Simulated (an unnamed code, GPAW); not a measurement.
# Na/Al(111): converging a work function, part 2 of 3

Wanted: a convergence study on the slab Na/Al(111).

GPAW 26.7.0 and the unnamed code; unnamed-code plane waves; slab in vacuum with a dipole correction, relaxation (the session's first sound run).

So far: Starting point; Relaxing the atoms.

**2. Relaxing the atoms (continued)**

The valence density, planar mean by z:

```tsv
z (Å)	valence density, planar mean (e/Å³)
2	7.0e-6
3	8.4e-5
4	0.00102
5	0.0124
6	0.104
7	0.184
8	0.177
9	0.181
10	0.185
11	0.184
12	0.181
13	0.174
14	0.182
15	0.119
16	0.0628
17	0.167
18	0.00396
19	0.00110
20	2.6e-4
21	5.8e-5
22	1.1e-5
```

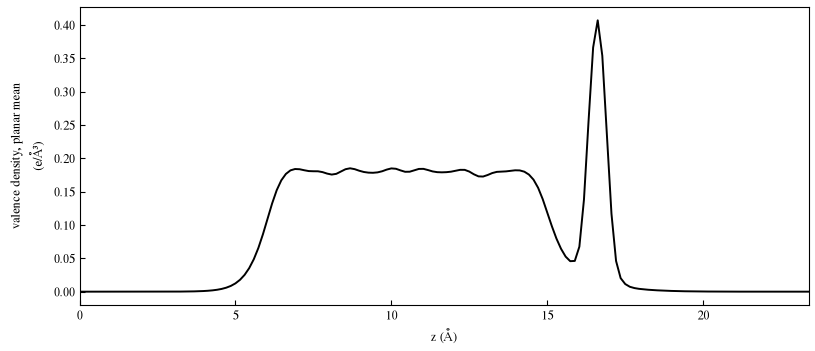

Valence density, planar mean against z.

The relaxation lowered the energy of the cell by 0.0260 eV.

**3. The slab's potential**

The work function is the vacuum plateau of the electrostatic potential less the Fermi level; a dipole layer lets the two faces have plateaus of their own.

This step: GPAW, PAW setups; slab in vacuum (GPAW 26.7.0).

Input file run.py:

```python
import json
import numpy as np
from ase import Atoms
from gpaw import GPAW, PW

slab = Atoms(
    ['Al', 'Al', 'Al', 'Al', 'Al', 'Al', 'Al', 'Al', 'Al', 'Al', 'Al', 'Al', 'Al', 'Al', 'Al', 'Al', 'Na'],
    positions=[
        [0.00000, 0.00000, 7.00000],
        [1.43189, 0.82670, 9.33827],
        [2.86378, 1.65341, 11.66560],
        [0.00000, 0.00000, 14.10715],
        [1.43189, 2.48011, 7.00000],
        [2.86378, 3.30681, 9.33827],
        [4.28777, 4.13808, 11.66254],
        [1.41759, 2.48837, 13.99405],
        [2.86378, 0.00000, 7.00000],
        [4.29567, 0.82670, 9.33827],
        [5.72756, 1.64428, 11.66254],
        [2.86378, -0.01652, 13.99405],
        [4.29567, 2.48011, 7.00000],
        [5.72756, 3.30681, 9.33827],
        [7.16736, 4.13808, 11.66254],
        [4.30998, 2.48837, 13.99405],
        [2.86378, 1.65341, 16.61385]],
    cell=[[5.72756, 0.0, 0.0], [2.86378, 4.96022, 0.0], [0.0, 0.0, 23.53422]],
    pbc=[True, True, False])

slab.calc = GPAW(mode=PW(400), xc='PBE', kpts={'size': (7, 7, 1), 'gamma': True},
                 occupations={'name': 'fermi-dirac', 'width': 0.1}, nbands='200%',
                 convergence={'density': 1e-05}, maxiter=200,
                 poissonsolver={'dipolelayer': 'xy'},
                 symmetry={'tolerance': 1e-3}, txt='slab.txt')
result = {}
energy = slab.get_potential_energy()
fermi = slab.calc.get_fermi_level()
v = slab.calc.get_electrostatic_potential().mean((0, 1)) - fermi
n = slab.calc.get_pseudo_density().mean((0, 1))
L = slab.cell[2, 2]
z = np.arange(len(v)) * L / len(v)
low, high = slab.positions[:, 2].min(), slab.positions[:, 2].max()
below, above = np.interp([low - 4.8, high + 4.8], z, v)
slopes = [np.interp(x, z, np.gradient(v, z)) for x in (low - 4.8, high + 4.8)]
eps = np.array([[slab.calc.get_eigenvalues(k, s) for k in range(len(slab.calc.get_ibz_k_points()))]
                for s in range(slab.calc.get_number_of_spins())]) - fermi
top, bottom = eps[eps < 0].max(), eps[eps > 0].min()
dipole = slab.get_dipole_moment()[2]
print(f'energy {energy:.4f} eV, Fermi level {fermi:.4f} eV, dipole {dipole:.5f} e A')
print(f'potential 4.8 A off the faces, from the Fermi level: lower {below:.4f} eV, upper {above:.4f} eV')
print(f'slope of the potential there: lower {slopes[0]:.5f}, upper {slopes[1]:.5f} eV/A')
print(f'nearest levels on the mesh: {top:.4f} and {bottom:.4f} eV')
print('magnetic moment', round(slab.get_magnetic_moment(), 3))
result.update(energy=energy, fermi=fermi, dipole=dipole, below=below, above=above, slopes=slopes, edges=[top, bottom],
              z=z.tolist(), v=v.tolist(), n=n.tolist(), positions=slab.positions.tolist(),
              forces=slab.get_forces(apply_constraint=False).tolist(), moments=slab.get_magnetic_moments().tolist())
json.dump(result, open('result.json', 'w'))
```

Started as:

```sh
OMP_NUM_THREADS=1 OPENBLAS_NUM_THREADS=1 python run.py
```

Numbers of over 12 decimals in the logs are rounded to 6 here.

What it wrote:

```text
energy -58.2070 eV, Fermi level 1.2135 eV, dipole 0.32005 e A
potential 4.8 A off the faces, from the Fermi level: lower 4.0669 eV, upper 2.0268 eV
slope of the potential there: lower -0.00084, upper 0.00314 eV/A
nearest levels on the mesh: -0.0267 and 0.0078 eV
magnetic moment 0.0
```

This step gave:

- dipole along the normal: 0.3200 e·Å
- levels nearest the Fermi level on the mesh: -0.02671, 0.007819 eV from the Fermi level
- upper work function: 2.027 eV
- lower work function: 4.067 eV

The electrostatic potential energy of an electron (without an applied field's), less the Fermi level, planar mean oscillates, so the rows of the table below give means over windows of 2 Å about each position, cut where the curve ends. Its maxima inside the range that stand out by 2 % of the span (Å: eV): 1.6: 4.07, 8.2: -0.490, 10.5: -0.539, 12.8: -0.385, 15.7: 2.25. Its minima: 7.0: -15.8, 9.4: -16.0, 11.7: -16.0, 14.0: -15.6, 16.7: 0.00770.

The electrostatic potential energy of an electron (without an applied field's), less the Fermi level, planar mean by z; means over each step:

```tsv
z (Å)	electrostatic potential energy of an electron (without an applied field's), less the Fermi level, planar mean (eV)
0	3.88
2	4.07
4	3.99
6	-2.72
8	-5.89
10	-7.05
12	-7.85
14	-8.03
16	1.11
18	1.49
20	2.00
22	2.03
```

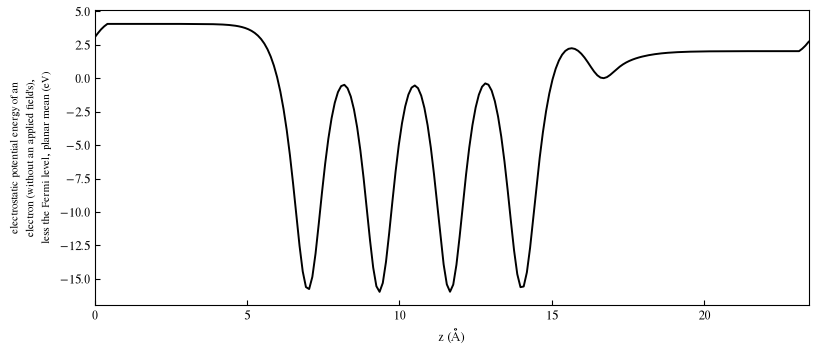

Electrostatic potential energy of an electron (without an applied field's), less the Fermi level, planar mean against z.

The pseudo valence density, planar mean oscillates, so the rows of the table below give means over windows of 1.16 Å about each position, cut where the curve ends. Its maxima inside the range that stand out by 2 % of the span (Å: e/Å³): 6.5: 0.188, 7.6: 0.197, 8.8: 0.201, 9.9: 0.201, 11.1: 0.200, 12.2: 0.200, 13.4: 0.196, 14.5: 0.189, 16.6: 0.306. Its minima: 6.9: 0.148, 8.2: 0.176, 9.2: 0.146, 10.5: 0.180, 11.8: 0.148, 12.8: 0.173, 14.1: 0.146, 15.8: 0.0455.

Table of pseudo valence density, planar mean by z; means over each step:

```tsv
z (Å)	pseudo valence density, planar mean (e/Å³)
1.74	5.0e-6
2.90	9.4e-5
4.06	0.00169
5.22	0.0283
6.38	0.147
7.54	0.179
8.70	0.183
9.86	0.180
11.02	0.183
12.18	0.178
13.34	0.180
14.50	0.159
15.66	0.0743
16.82	0.168
17.98	0.00592
19.14	0.00101
20.30	1.9e-4
21.46	3.2e-5
22.62	4.4e-6
```

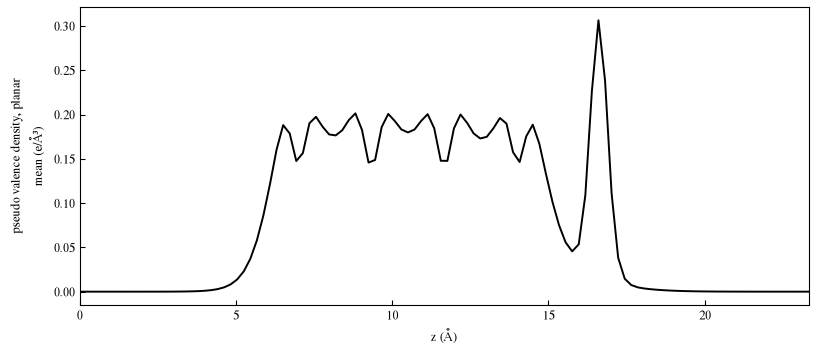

Pseudo valence density, planar mean, plotted against z.

Force by atom:

```tsv
atom	x (eV/Å)	y (eV/Å)	z (eV/Å)	size
Al1	0.0000	0.0000	-0.0480	0.0480
Al2	0.0077	0.0044	0.0431	0.0440
Al3	0.0000	0.0000	0.0040	0.0040
Al4	0.0000	0.0000	0.0055	0.0055
Al5	-0.0038	0.0022	-0.0553	0.0555
Al6	0.0000	-0.0089	0.0431	0.0440
Al7	-0.0001	0.0001	-0.0001	0.0002
Al8	0.0003	-0.0002	0.0057	0.0057
Al9	0.0000	-0.0044	-0.0553	0.0555
Al10	-0.0077	0.0044	0.0431	0.0440
Al11	0.0000	-0.0001	-0.0001	0.0002
Al12	0.0000	0.0004	0.0057	0.0057
Al13	0.0038	0.0022	-0.0553	0.0555
Al14	0.0000	0.0000	0.0620	0.0620
Al15	0.0001	0.0001	-0.0001	0.0002
Al16	-0.0003	-0.0002	0.0057	0.0057
Na17	0.0000	0.0000	-0.0027	0.0027
```

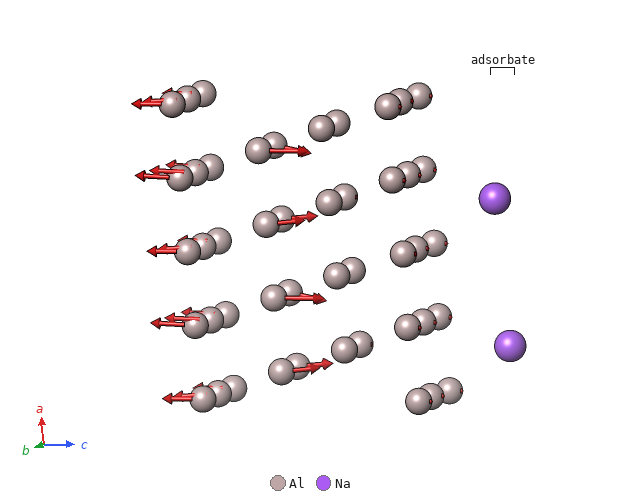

Force as arrows, the longest 0.0620 eV/Å. 2×1×1 cells are drawn. Some periodic images of atoms are drawn too.

The potential is flat to 0.003 eV/Å where it is read, so the vacuum is wide enough. The geometry is the other program's minimum; here the largest force on a free atom is 0.0057 eV/Å.

**4. Cutoff 200**

The cutoff limits how sharply the smooth valence waves can vary, which tells mostly near the atoms.

run.py, as its differences from that of step 3:

```diff
@@ -28,3 +28,3 @@
 
-slab.calc = GPAW(mode=PW(400), xc='PBE', kpts={'size': (7, 7, 1), 'gamma': True},
+slab.calc = GPAW(mode=PW(200), xc='PBE', kpts={'size': (7, 7, 1), 'gamma': True},
                  occupations={'name': 'fermi-dirac', 'width': 0.1}, nbands='200%',
```

What it wrote:

```text
energy -58.0176 eV, Fermi level 1.2124 eV, dipole 0.31906 e A
potential 4.8 A off the faces, from the Fermi level: lower 4.0655 eV, upper 2.0322 eV
slope of the potential there: lower -0.00083, upper 0.00309 eV/A
nearest levels on the mesh: -0.0262 and 0.0078 eV
magnetic moment 0.0
```

The run finished. A setting was moved off its sound value on purpose, so it serves as a test and not as the result.

The fault put into the input: a cutoff under that of the base run: the energy of the cell lies 0.19 eV from the base value (ecut = 200).

Side by side:

```tsv
quantity	this run	sound run	difference
dipole along the normal (e·Å)	0.31906	0.32005	-9.9e-4
upper work function (eV)	2.0322	2.0268	0.00544
lower work function (eV)	4.0655	4.0669	-0.00141
```

**5. Cutoff 300**

The cutoff limits how sharply the smooth valence waves can vary, which tells mostly near the atoms.

run.py, as its differences from that of step 4:

```diff
@@ -28,3 +28,3 @@
 
-slab.calc = GPAW(mode=PW(200), xc='PBE', kpts={'size': (7, 7, 1), 'gamma': True},
+slab.calc = GPAW(mode=PW(300), xc='PBE', kpts={'size': (7, 7, 1), 'gamma': True},
                  occupations={'name': 'fermi-dirac', 'width': 0.1}, nbands='200%',
```

What it wrote:

```text
energy -58.1760 eV, Fermi level 1.2131 eV, dipole 0.31977 e A
potential 4.8 A off the faces, from the Fermi level: lower 4.0664 eV, upper 2.0281 eV
slope of the potential there: lower -0.00084, upper 0.00308 eV/A
nearest levels on the mesh: -0.0267 and 0.0078 eV
magnetic moment 0.0
```

The run finished. A setting was moved off its sound value on purpose, so it serves as a test and not as the result.

The fault put into the input: a cutoff under that of the base run: the energy of the cell lies 0.031 eV from the base value (ecut = 300).

The two runs compared:

```tsv
quantity	this run	sound run	difference
dipole along the normal (e·Å)	0.31977	0.32005	-2.8e-4
upper work function (eV)	2.0281	2.0268	0.00131
lower work function (eV)	4.0664	4.0669	-4.5e-4
```

**6. Cutoff 700: ecut = 700**

The cutoff limits how sharply the smooth valence waves can vary, which tells mostly near the atoms.

run.py, as its differences from that of step 5:

```diff
@@ -28,3 +28,3 @@
 
-slab.calc = GPAW(mode=PW(300), xc='PBE', kpts={'size': (7, 7, 1), 'gamma': True},
+slab.calc = GPAW(mode=PW(700), xc='PBE', kpts={'size': (7, 7, 1), 'gamma': True},
                  occupations={'name': 'fermi-dirac', 'width': 0.1}, nbands='200%',
```

What it wrote:

```text
energy -58.2178 eV, Fermi level 1.2135 eV, dipole 0.32023 e A
potential 4.8 A off the faces, from the Fermi level: lower 4.0668 eV, upper 2.0257 eV
slope of the potential there: lower -0.00083, upper 0.00307 eV/A
nearest levels on the mesh: -0.0267 and 0.0078 eV
magnetic moment 0.0
```

This step gave:

| Item | Value |
| --- | --- |
| dipole along the normal | 0.3202 e·Å |
| levels nearest the Fermi level on the mesh | -0.02674, 0.007822 eV from the Fermi level |
| upper work function | 2.026 eV |

The electrostatic potential energy of an electron (without an applied field's), less the Fermi level, planar mean oscillates, so the rows of the table below give means over windows of 2 Å about each position, cut where the curve ends. Its maxima inside the range that stand out by 2 % of the span (Å: eV): 0.7: 4.07, 8.2: -0.481, 10.5: -0.566, 12.8: -0.378, 15.6: 2.24. Its minima: 7.0: -15.8, 9.3: -16.0, 11.7: -15.9, 14.1: -15.7, 16.7: 0.00744.

Table of electrostatic potential energy of an electron (without an applied field's), less the Fermi level, planar mean by z; means over each step:

```tsv
z (Å)	electrostatic potential energy of an electron (without an applied field's), less the Fermi level, planar mean (eV)
0	3.87
2	4.07
4	4.00
6	-2.72
8	-5.88
10	-7.06
12	-7.86
14	-8.03
16	1.11
18	1.50
20	2.00
22	2.03
```

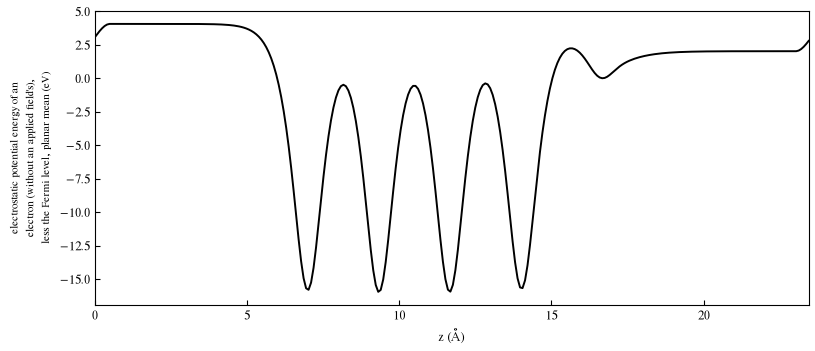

Electrostatic potential energy of an electron (without an applied field's), less the Fermi level, planar mean, plotted against z.

The pseudo valence density, planar mean oscillates, so the rows of the table below give means over windows of 1 Å about each position, cut where the curve ends. Its maxima inside the range that stand out by 2 % of the span (Å: e/Å³): 6.5: 0.189, 7.5: 0.198, 8.8: 0.201, 9.8: 0.199, 11.1: 0.200, 12.3: 0.198, 13.6: 0.196, 14.5: 0.186, 16.7: 0.300. Its minima: 7.0: 0.145, 8.2: 0.176, 9.3: 0.140, 10.5: 0.180, 11.6: 0.143, 12.9: 0.173, 14.1: 0.145, 15.9: 0.0457.

Table of pseudo valence density, planar mean by z; means over each step:

```tsv
z (Å)	pseudo valence density, planar mean (e/Å³)
2	9.0e-6
3	1.1e-4
4	0.00134
5	0.0159
6	0.109
7	0.172
8	0.184
9	0.176
10	0.187
11	0.186
12	0.175
13	0.181
14	0.171
15	0.123
16	0.103
17	0.145
18	0.00483
19	0.00118
20	2.9e-4
21	6.4e-5
22	1.3e-5
```

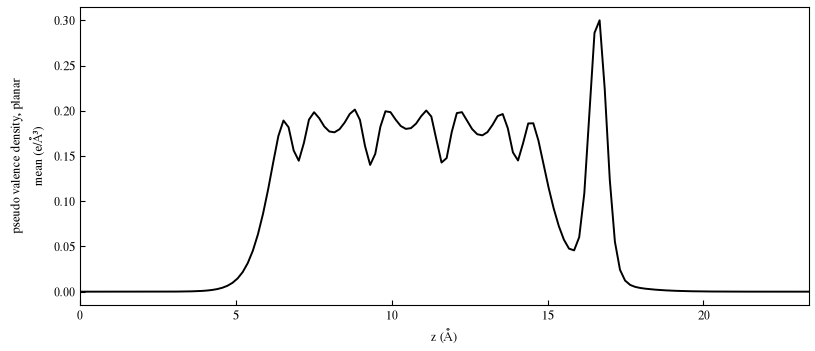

Pseudo valence density, planar mean, plotted against z.

Force by atom:

```tsv
atom	x (eV/Å)	y (eV/Å)	z (eV/Å)	size
Al1	0.0000	0.0000	-0.0478	0.0478
Al2	0.0077	0.0045	0.0431	0.0440
Al3	0.0000	0.0000	0.0040	0.0040
Al4	0.0000	0.0000	0.0053	0.0053
Al5	-0.0038	0.0022	-0.0551	0.0553
Al6	0.0000	-0.0089	0.0431	0.0440
Al7	-0.0001	0.0001	0.0000	0.0001
Al8	0.0003	-0.0002	0.0055	0.0055
Al9	0.0000	-0.0044	-0.0551	0.0553
Al10	-0.0077	0.0045	0.0431	0.0440
Al11	0.0000	-0.0001	0.0000	0.0001
Al12	0.0000	0.0004	0.0055	0.0055
Al13	0.0038	0.0022	-0.0551	0.0553
Al14	0.0000	0.0000	0.0620	0.0620
Al15	0.0001	0.0001	0.0000	0.0001
Al16	-0.0003	-0.0002	0.0055	0.0055
Na17	0.0000	0.0000	-0.0026	0.0026
```

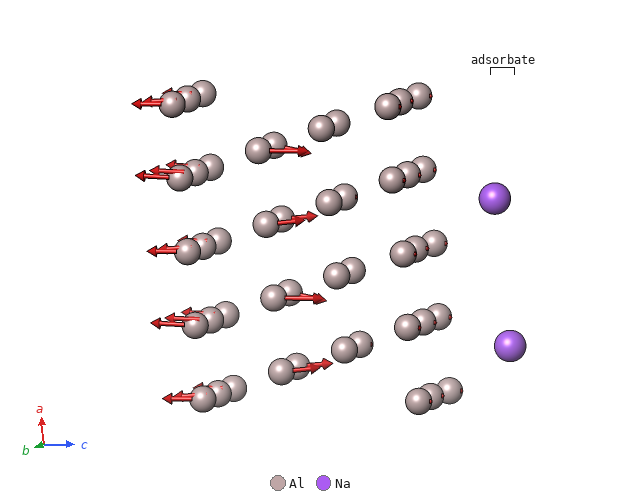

Force as arrows, the longest 0.0620 eV/Å. 2×1×1 cells are drawn. Some periodic images of atoms are drawn too.

The upper face's work function is 2.026 eV, against 2.027 eV in the first plane-wave PBE run at this geometry.

**7. K mesh 2×2**

The mesh in the plane samples the bands: a metal's Fermi level needs it dense, and band edges must lie on it.

run.py, as its differences from that of step 6:

```diff
@@ -28,3 +28,3 @@
 
-slab.calc = GPAW(mode=PW(700), xc='PBE', kpts={'size': (7, 7, 1), 'gamma': True},
+slab.calc = GPAW(mode=PW(400), xc='PBE', kpts={'size': (2, 2, 1), 'gamma': True},
                  occupations={'name': 'fermi-dirac', 'width': 0.1}, nbands='200%',
```

What it wrote:

```text
energy -55.6365 eV, Fermi level 1.3564 eV, dipole 0.24087 e A
potential 4.8 A off the faces, from the Fermi level: lower 3.7176 eV, upper 2.1780 eV
slope of the potential there: lower -0.00147, upper 0.01061 eV/A
nearest levels on the mesh: -0.0552 and 0.0629 eV
magnetic moment 0.0
```

The run finished with changed settings (kpts = [2, 2]); it serves as a test.

The two runs compared:

```tsv
quantity	this run	sound run	difference
dipole along the normal (e·Å)	0.24087	0.32005	-0.0792
upper work function (eV)	2.1780	2.0268	0.151
lower work function (eV)	3.7176	4.0669	-0.349
```

One result that differs is the dipole along the normal, 0.241 e·Å against 0.320 e·Å.

**8. K mesh 4×4**

The mesh in the plane samples the bands: a metal's Fermi level needs it dense, and band edges must lie on it.

run.py, as its differences from that of step 7:

```diff
@@ -28,3 +28,3 @@
 
-slab.calc = GPAW(mode=PW(400), xc='PBE', kpts={'size': (2, 2, 1), 'gamma': True},
+slab.calc = GPAW(mode=PW(400), xc='PBE', kpts={'size': (4, 4, 1), 'gamma': True},
                  occupations={'name': 'fermi-dirac', 'width': 0.1}, nbands='200%',
```

What it wrote:

```text
energy -58.3270 eV, Fermi level 1.2025 eV, dipole 0.32469 e A
potential 4.8 A off the faces, from the Fermi level: lower 4.0537 eV, upper 1.9837 eV
slope of the potential there: lower -0.00078, upper 0.00373 eV/A
nearest levels on the mesh: -0.0588 and 0.0839 eV
magnetic moment 0.0
```

The run finished with changed settings (kpts = [4, 4]); it serves as a test.

The two runs compared:

```tsv
quantity	this run	sound run	difference
dipole along the normal (e·Å)	0.32469	0.32005	0.00464
upper work function (eV)	1.9837	2.0268	-0.0431
lower work function (eV)	4.0537	4.0669	-0.0131
```

The two runs differ clearly in the upper work function: 1.98 eV against 2.03 eV.

**9. K mesh 10×10: kpts = [10, 10]**

The mesh in the plane samples the bands: a metal's Fermi level needs it dense, and band edges must lie on it.

run.py, as its differences from that of step 8:

```diff
@@ -28,3 +28,3 @@
 
-slab.calc = GPAW(mode=PW(400), xc='PBE', kpts={'size': (4, 4, 1), 'gamma': True},
+slab.calc = GPAW(mode=PW(400), xc='PBE', kpts={'size': (10, 10, 1), 'gamma': True},
                  occupations={'name': 'fermi-dirac', 'width': 0.1}, nbands='200%',
```

What it wrote:

```text
energy -58.2682 eV, Fermi level 1.2298 eV, dipole 0.31864 e A
potential 4.8 A off the faces, from the Fermi level: lower 4.0457 eV, upper 2.0145 eV
slope of the potential there: lower -0.00084, upper 0.00323 eV/A
nearest levels on the mesh: -0.0072 and 0.0181 eV
magnetic moment 0.0
```

This step gave:

```
dipole along the normal                    : 0.3186 e·Å
levels nearest the Fermi level on the mesh : -0.007209, 0.01810 eV from the Fermi level
upper work function                        : 2.014 eV
lower work function                        : 4.046 eV
```

The electrostatic potential energy of an electron (without an applied field's), less the Fermi level, planar mean oscillates, so the rows of the table below give means over windows of 2.5 Å about each position, cut where the curve ends. Its maxima inside the range that stand out by 2 % of the span (Å: eV): 1.6: 4.05, 8.2: -0.511, 10.5: -0.549, 12.8: -0.405, 15.7: 2.22. Its minima: 7.0: -15.8, 9.4: -16.0, 11.7: -16.0, 14.0: -15.6, 16.7: -0.0138.

Table of electrostatic potential energy of an electron (without an applied field's), less the Fermi level, planar mean by z; means over each step:

```tsv
z (Å)	electrostatic potential energy of an electron (without an applied field's), less the Fermi level, planar mean (eV)
0.0	3.89
2.5	4.04
5.0	2.81
7.5	-6.90
10.0	-7.20
12.5	-7.27
15.0	-3.97
17.5	1.07
20.0	1.98
22.5	2.06
```

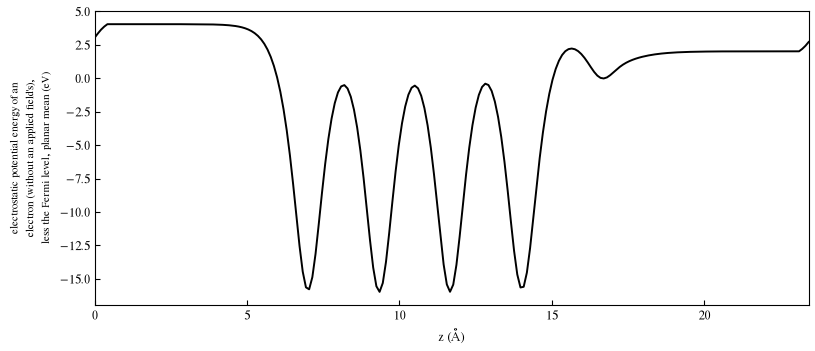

Electrostatic potential energy of an electron (without an applied field's), less the Fermi level, planar mean, plotted against z.

The upper face's work function is 2.014 eV, against 2.027 eV in the first plane-wave PBE run at this geometry.

(Continued in part 3 of 3.)

[Logs are printed without paths, hosts, clocks, repeated set-up lines and the standing remarks that a program may print on its own settings, such as how far it seeks lower states.]

[Hosts, paths, dates, database ids (printed as entryN), source tags and the programs' standing remarks are cut or masked in the printed files.]
